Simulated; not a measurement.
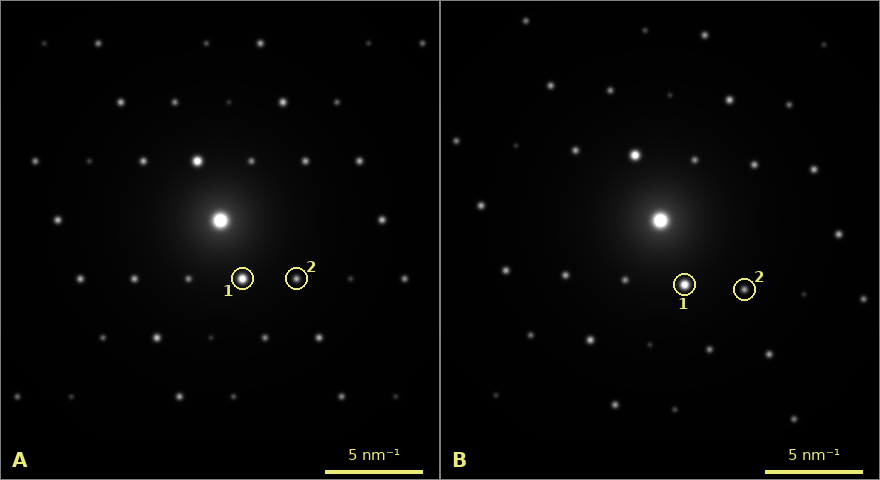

Kinematic electron diffraction patterns (200 kV, B = 0.5 Å², same scale) along [101] of the run's own cell, for the start and the end of one relaxation of CrH2S2 with DFT, PAW plane waves, r2scan+U, spin-orbit. k mesh 6×6×3. The start is a generated model structure, and the relaxation ends in the nearest stationary point of its symmetry, not necessarily the ground state. Spot 1 is -1 0 1 and spot 2 is -1 -1 1 in both.

Start structure:

```yaml
crystal:
  lattice:
    - [3.74392, 0.00000, 0.00000]
    - [-1.87196, 3.24233, 0.00000]
    - [0.00000, 0.00000, 5.51506]
  atoms:
    - { symbol: Cr, position: [0.00000, 0.00000, 0.00000] }
    - { symbol: S, position: [0.33330, 0.66670, 0.21530] }
    - { symbol: S, position: [0.66670, 0.33330, 0.78470] }
    - { symbol: H, position: [0.33330, 0.66670, 0.45370] }
    - { symbol: H, position: [0.66670, 0.33330, 0.54630] }
```

Q: Which pattern belongs to the start structure, and which to the relaxed one?

A: B is the start: its cell gives d(1) = 2.795 Å, d(2) = 1.773 Å and an angle of 29.6°. A is the relaxed structure, with d(1) = 3.076 Å (+10.1 %), d(2) = 2.008 Å (+13.3 %) and 31.5°.

Q: What did the relaxation do to the structure and the energy?

A: The volume changed by +22.8 % to 16.44 Å³ an atom; with the mean shift removed, the atoms moved by up to 0.21 Å relative to the cell; the space group went from P-3m1 (No. 164) to C2/m (No. 12); the free energy fell by 130 meV an atom. Relaxed cell: a = 3.930 Å, b = 3.930 Å, c = 5.831 Å, α = 88.68°, β = 91.32°, γ = 114.07°.

The run behind this (5 atoms in its input) needed 12 min (wall time) on 2 threads of Arm Neoverse V1. The command was `dft run input.yaml --threads 2 --pin off --max-ram 3584MiB --backend cpu --events-out ev --progress --plain --runs-dir out`. The host was shared with other jobs. The program was a development build.
